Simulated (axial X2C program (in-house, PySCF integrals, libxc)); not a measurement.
Run report: RhLi⁺, relativistic diatomic calculation

- system: RhLi⁺, single determinant with Ω = 7/2 (not the lowest found).
- method: PBE0, two-component X2C with atomic mean-field Coulomb and Gaunt terms, Rh dyall-cv3z, Li dyall-cv3z (cores contracted) (axial X2C program (in-house, PySCF integrals, libxc))

**Input file**
```
{"zs": [45, 3], "q": 1, "bas": ["dyall-cv3z", "dyall-cv3z"], "levels": ["PBE0", "HF", "B97-3"], "cc": true, "r0": 2.58, "thr": -2.0, "nmax": 90, "npts": 10, "nst": 2, "ntry": 6}
```

The line is the task of a batch: nuclear charges, charge, bases, the levels to run, a first guess of the distance and further settings. This report covers PBE0 with spin-orbit coupling. The log is that of the reference distance 2.731 Å.

Hardware: 1 thread of Arm Neoverse N1, 24 GiB of memory available, shared host.

The run was one of a batch that the task file lists, launched with:
```bash
python <driver script> task.json out
```

**The program's output**
```
two-component X2C + atomic mean field  PBE0
basis functions 191  fitting functions 857  grid points 5085
iter        total energy     max residual
   1      -4787.266975093     5.25e+00
   2      -4788.655597309     3.11e-02
   3      -4788.640662149     4.83e-02
   4      -4788.669563225     3.74e-03
   5      -4788.669691253     1.33e-03
   6      -4788.669704728     1.99e-04
   7      -4788.669705252     2.26e-05
   8      -4788.669705268     3.38e-06
   9      -4788.669705269     7.25e-07
converged
one-electron -6642.72731727  Coulomb 1971.60717599  exact exchange -34.78690920  xc functional -106.49742952  nuclear repulsion 26.15852196  atomic mean-field constant -2.42374723
```

**The points of the curve**

| R (Å) | E (hartree) | dipole (D; origin at the first atom, positive when the second is positive) | highest filled (eV) | lowest empty (eV) |
| --- | --- | --- | --- | --- |
| 2.376 | −4788.662629 | 7.16 | −11.31 | −8.83 |
| 2.485 | −4788.666047 | 7.61 | −11.19 | −8.67 |
| 2.567 | −4788.667784 | 7.95 | −11.10 | −8.55 |
| 2.649 | −4788.668981 | 8.29 | −11.01 | −8.44 |
| 2.731 | −4788.669705 | 8.64 | −10.91 | −8.33 |
| 2.827 | −4788.670091 | 9.06 | −10.80 | −8.21 |
| 2.922 | −4788.670086 | 9.48 | −10.68 | −8.08 |
| 3.045 | −4788.669621 | 10.03 | −10.53 | −7.94 |
| 3.195 | −4788.668584 | 10.71 | −10.35 | −7.76 |

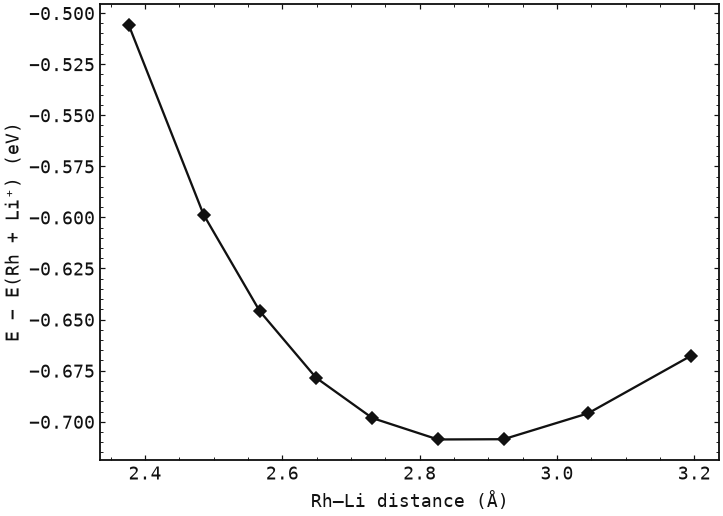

*Energy at 9 bond lengths, for one set of occupations held fixed; the line joins the points.*

A polynomial of degree 6 through 8 points gives rₑ = 2.872 Å, ωₑ = 208.0 cm⁻¹, ωₑxₑ = −0.41 cm⁻¹ and Bₑ = 0.3111 cm⁻¹. The minimum lies 0.71 eV below Rh + Li⁺, each computed as one determinant at the same level.

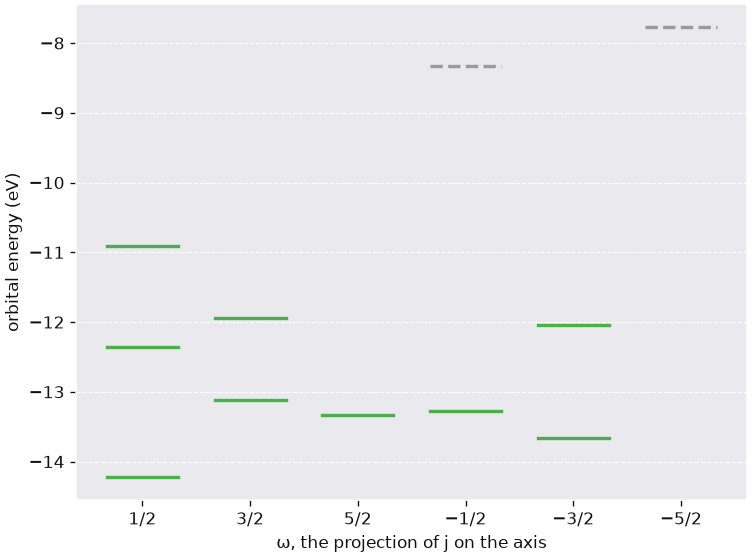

*Orbital energies near the frontier at 2.73 Å, filled (solid) and empty (dashed).*

The highest filled spinor (1/2; 55 % Rh s, 19 % Li s) lies at −10.91 eV, the lowest empty one (−1/2; 45 % Rh d, 26 % Rh s) at −8.33 eV.

**Key numbers**

| quantity | value |
| --- | --- |
| outcome | converged |
| bond length rₑ | 2.872 Å |
| ωₑ | 208.0 cm⁻¹ |
| energy at the minimum | −4788.67013 hartree |
| depth below the fragments | 0.71 eV |
| wall time | 7.5 s |
| peak memory | 0.59 GiB |

**Notes**

To bear in mind: 9 of the 10 points asked for were kept.
